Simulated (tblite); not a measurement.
# HfH₄S₂O₂: energy and gradient calculation

HfH₄S₂O₂, computed with IPEA1-xTB, R-SCC (tblite 0.8.0).

The geometry comes from this level: GFN2-xTB.

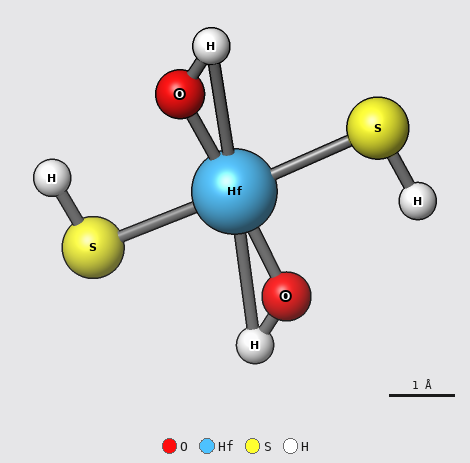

Figure 1. The input geometry (ball-and-stick view, seen at a tilt). Sticks mark near contacts.

Key numbers

| quantity | value |
| --- | --- |
| outcome | converged |
| total energy | −20.378118 hartree |
| largest force | 0.967 eV/Å |
| dipole moment | 0.15 D |
| hardware | 1 thread of Intel Xeon (Sapphire Rapids), 192 GiB of memory available, shared host |
| peak memory | 0.11 GiB |

Input (calc.py)
```python
# IPEA1-xTB energy and gradient with ASE
import json
import numpy as np
from ase import Atoms
from ase.units import Bohr
from tblite.ase import TBLite
from ase.units import kJ, mol as mol_
from ase.units import Debye

molecule = Atoms(["O", "Hf", "O", "S", "S", "H", "H", "H", "H"], positions=Bohr * np.array([
    [-2.913070, 1.517979, -1.251358],
    [-0.017045, -0.010393, 0.037568],
    [3.132637, -1.389742, 0.788677],
    [-1.480487, -4.200067, -1.488046],
    [1.203642, 4.038609, 2.071234],
    [-4.200975, 0.593242, -2.146710],
    [4.442349, -0.452079, 1.636975],
    [0.710159, -5.278459, -0.903195],
    [-0.877173, 5.180930, 1.254854],
]))
start = molecule.get_positions()

molecule.calc = TBLite(method="IPEA1-xTB")
print(f"Potential energy: {molecule.get_potential_energy() / (kJ / mol_):.6f} kJ/mol")
print(f"Dipole: {np.linalg.norm(molecule.get_dipole_moment()) / Debye:.4f} D")
print("Charges:", np.round(molecule.get_charges(), 4))
print("Forces (eV/angstrom):")
for a, F in zip(molecule, molecule.get_forces()):
    print(f"{a.symbol:<2} {F[0]:11.6f} {F[1]:11.6f} {F[2]:11.6f}")
json.dump(dict(energy=molecule.get_potential_energy(), forces=molecule.get_forces().tolist(), dipole=molecule.get_dipole_moment().tolist(), charges=molecule.get_charges().tolist(),
               symbols=molecule.get_chemical_symbols(), start=start.tolist(), final=molecule.positions.tolist()), open("results.json", "w"))
```

Command:
```bash
python calc.py
```

What the program printed
```
------------------------------------------------------------
  cycle        total energy    energy error   density error
------------------------------------------------------------
      1     -19.03232474859  -1.9154095E+01   7.9406408E-01
      2     -18.99400741458   3.8317334E-02   7.4568395E-01
      3     -19.85420634553  -8.6019893E-01   4.7470856E-01
      4     -20.37089810388  -5.1669176E-01   1.1325958E-01
      5     -20.33277914345   3.8118960E-02   9.7037010E-02
      6     -20.37618843769  -4.3409294E-02   3.2908910E-02
      7     -20.37792038018  -1.7319425E-03   1.1152076E-02
      8     -20.37811597550  -1.9559532E-04   1.5537560E-03
      9     -20.37811684012  -8.6462049E-07   6.7304947E-04
     10     -20.37811755791  -7.1778835E-07   2.2580451E-04
     11     -20.37811773655  -1.7864544E-07   1.2197927E-04
     12     -20.37811777235  -3.5803275E-08   1.6799012E-05
------------------------------------------------------------

 total:                                   0.008 sec
Potential energy: -53502.740850 kJ/mol
Dipole: 0.1487 D
Charges: [-0.4564  0.9212 -0.4565 -0.3795 -0.3795  0.2366  0.2366  0.1387  0.1388]
Forces (eV/angstrom):
O     0.174337   -0.179162   -0.062081
Hf   -0.104728   -0.066519    0.229280
O    -0.120111    0.216402   -0.088784
S     0.544801    0.681210    0.416393
S    -0.513340   -0.671008   -0.460128
H    -0.632010    0.144543   -0.320378
H     0.685737   -0.111944    0.229064
H    -0.262157   -0.216398   -0.145894
H     0.227472    0.202876    0.202527
```

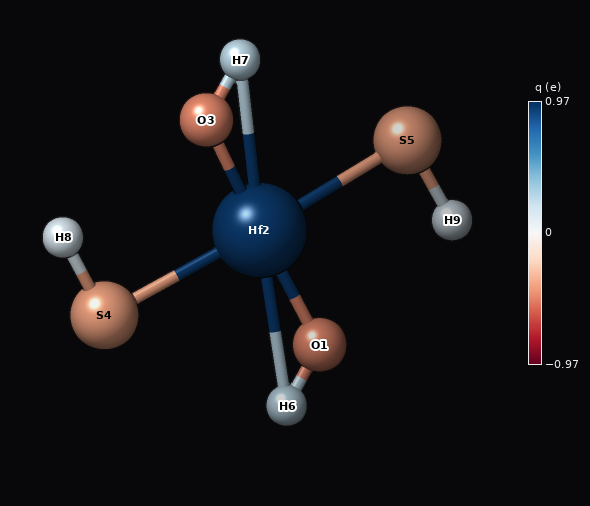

Figure 2. Mulliken charges, as the colour of each atom (ball-and-stick view, seen at a tilt; atoms are numbered from 1 in the order of the input). By element: O −0.46, Hf +0.92, S −0.38 and H +0.14 to +0.24 e.

Time and hardware: the tblite run behind this (9 atoms in its input) took 0.2 s on one thread of Intel Xeon Platinum 8488C (Sapphire Rapids). The machine was shared with other jobs.
